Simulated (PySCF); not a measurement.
## Electronic structure of C₂H₁₀O₃Si₂ (SMILES CO[SiH2]OCO[SiH3]) in real space

```xyz
17

C    -3.3797    0.7359    0.6375
O    -2.1052    0.1607    0.6821
Si   -0.8458    0.4564   -0.3455
O     0.5631    0.0233    0.4151
C     1.0790   -1.2703    0.5533
O     2.4485   -1.2529    0.3834
Si    3.2284   -0.1028   -0.5553
H    -3.8755    0.5790    1.6074
H    -3.3405    1.8248    0.4485
H    -4.0107    0.2756   -0.1441
H    -0.7486    1.9119   -0.6403
H    -0.9816   -0.3631   -1.5876
H     0.6104   -1.9495   -0.1909
H     0.8577   -1.6481    1.5665
H     2.5909    0.0181   -1.9041
H     4.6132   -0.6275   -0.7059
H     3.2773    1.2408    0.0881
```

Geometry: PBE0-D3(BJ)/def2-SVP.

Method: PySCF, wB97X-D/def2-SVPD, SCF density, gas phase.

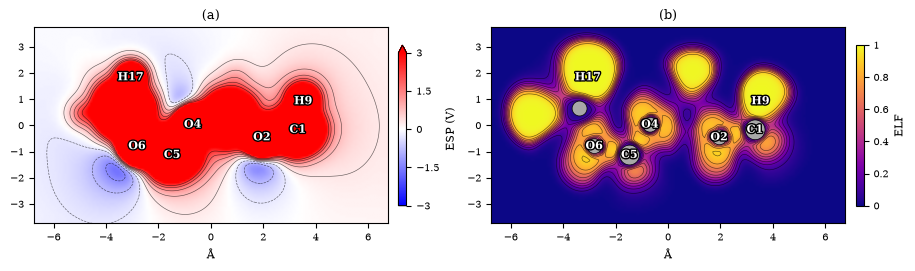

Figure 1. (a) molecular electrostatic potential; (b) electron localisation function on the plane of atoms O4, C5 and O6. Grey discs cover the atomic cores in the ELF map.

Question: Describe what can be read from this map.

Answer:
- Atoms in the plane: C, O and H.
- C–O (1.38 Å): the ELF peaks at about 0.90 between the atoms, as expected for a polar covalent bond.
- C–H (1.11 Å): the ELF climbs to about 1 towards the hydrogen, as it does in any bond to H; a covalent bond by its length.
- The ELF also peaks beside O6, O2 and O4, away from the bonds: lone-pair regions.
- In this plane, outside the dense part of the molecule, the potential is most negative (−1.6 V) near O6.

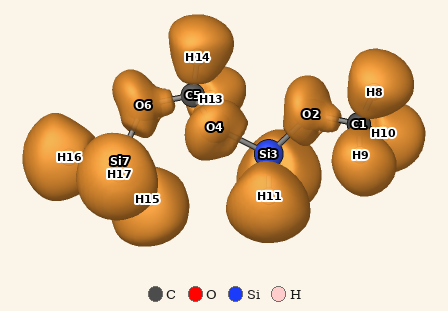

Figure 2. Isosurface of the electron localisation function at 0.75 (orange), seen at a tilt. Core shells and regions of very low density are left out.

Question: Identify the bonds, lone pairs and shells in this picture.

Answer: The ELF exceeds this value in ten regions around hydrogen nuclei and three regions on O in which the atom's valence shell and bonds are merged.


 Si–O (1.65 Å): the ELF peaks at about 0.85 between the atoms, as expected for a shared but strongly polarised pair.

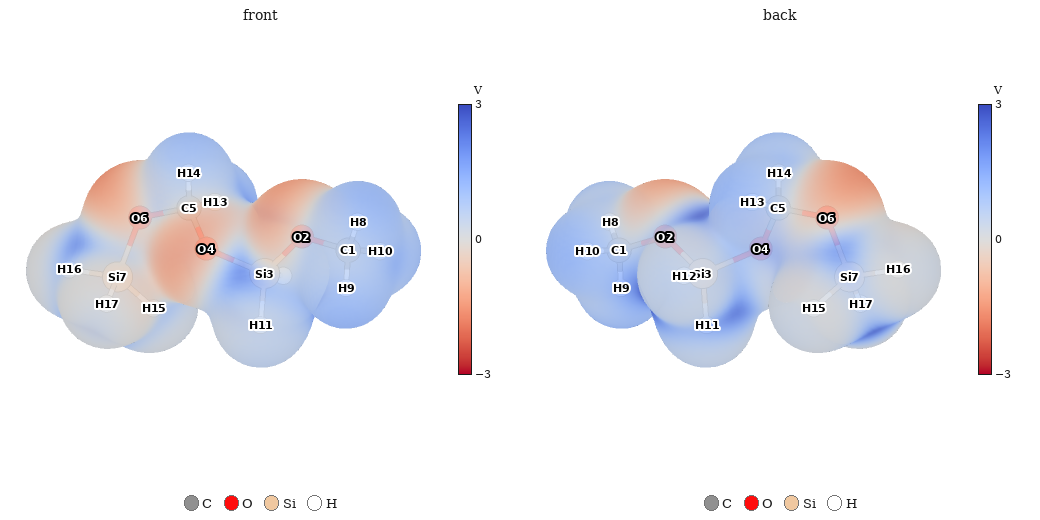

Figure 3. The molecular electrostatic potential painted on the density surface at 0.004 e/bohr³, seen from the front and from behind; the colour scale runs from red (negative) to blue (positive).

Question: Describe the electrostatic potential map.

Answer: The most negative region (about −1.5 V) lies over O6, the most positive (about +2.4 V) over Si3. O6 is a likely acceptor of a hydrogen bond.

Question: What dipole moment does the calculation give?

Answer: Its dipole moment is 2.52 D.

Timing: the TDDFT wB97X-D/def2-SVPD run behind this (17 atoms in its input) took 9.7 min on one thread of Arm Neoverse N1, with a peak memory of 1.3 GiB. The host was shared with other jobs, which can slow a run.
